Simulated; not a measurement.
CH$_{6}$AlNO

The calculation's input:

```
crystal:
  periodic: [false, false, false]
  atoms:
    - {symbol: N, position_ang: [0.871830, -0.456939, -1.410161]}
    - {symbol: C, position_ang: [-0.198291, -0.691607, -0.736288]}
    - {symbol: O, position_ang: [-0.792540, -0.087789, 2.274947]}
    - {symbol: Al, position_ang: [-0.588757, 0.710092, 0.757067]}
    - {symbol: H, position_ang: [1.184307, -0.987816, -2.215397]}
    - {symbol: H, position_ang: [1.436135, 0.340193, -1.107615]}
    - {symbol: H, position_ang: [-0.754672, -1.556309, -1.108724]}
    - {symbol: H, position_ang: [-0.049217, -0.228771, 2.857036]}
    - {symbol: H, position_ang: [-1.882691, 1.463152, 0.187068]}
    - {symbol: H, position_ang: [0.856995, 1.444695, 0.505066]}
basis:
  gaussian: {orbitals: def2-TZVPP}
hamiltonian: {xc: pbe0, dispersion: d4}
output: {orbitals: {seedname: orbitals}}
```

Command:

```sh
dft run in.yaml --threads 2 --pin off --events-out ev --progress --plain --max-ram 4352MiB
```

Geometry: PBE0-D4/def2-TZVP.

All numbers below come from RKS PBE0-D4/def2-TZVPP.

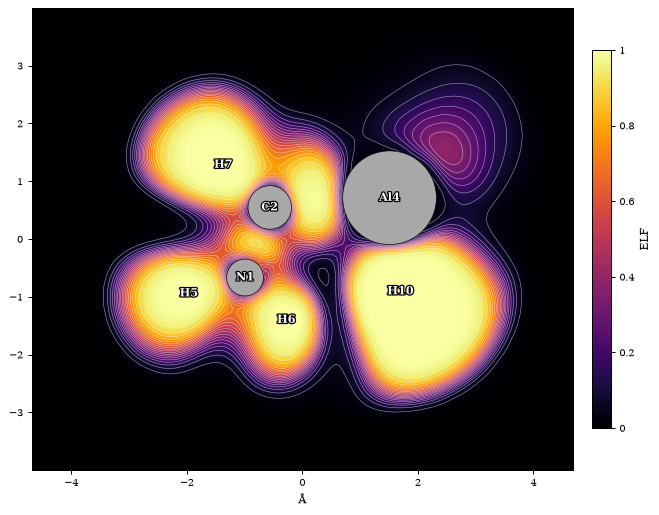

Figure 1. Electron localisation function on the plane of atoms H5, N1 and H6. Grey discs cover the atomic cores.

> What does the map show?

- Atoms in the plane: N, C, Al and H.
- C–N (1.29 Å): the ELF peaks at about 0.90 between the atoms: a covalent bond.
- C–Al (2.09 Å): the ELF peaks at about 1 in the valence shell of C, 0.8 Å from its nucleus, and is about 0.90 at the midpoint.
- N–H (1.01 Å): the ELF climbs to about 1 towards the hydrogen, as it does in any bond to H (a covalent bond by its length).
- C–H (1.09 Å): the ELF climbs to about 1 towards the hydrogen; a covalent bond by its length.

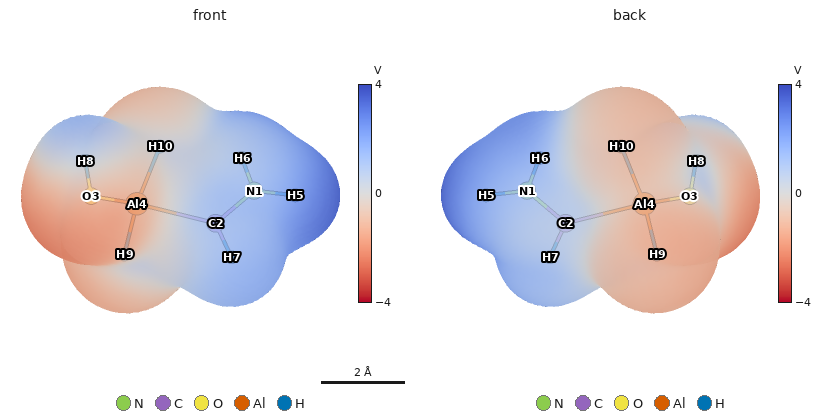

Figure 2. The electrostatic potential painted on the density surface at 0.002 e/bohr³, seen from the front and from behind; red is negative and blue positive.

> Which sites attract a positive test charge, and which a negative one?

A positive charge is drawn to the negative regions and a negative charge to the positive ones. The most negative region (about −2.3 V) lies over O3, the most positive (about +3.4 V) over H5. O3 is a likely acceptor of a hydrogen bond.

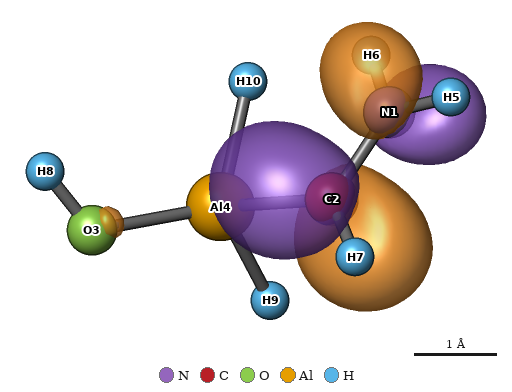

Figure 3. The LUMO at ±0.15 Å⁻³ᐟ² (orange and purple are the two phases), seen at a tilt.

> Describe this orbital and give its energy.

By Hirshfeld shares it lies mainly on C2 (about 50 %), N1 (about 25 %) and H7 (about 5 %); π-antibonding (π*) across C2–N1. Its energy is −2.20 eV.

The PBE0-D4/def2-TZVPP single point behind this (10 atoms in its input) took 3.3 s of wall time on 2 threads of Arm Neoverse V1. The host was shared with other jobs. The program was a development build.
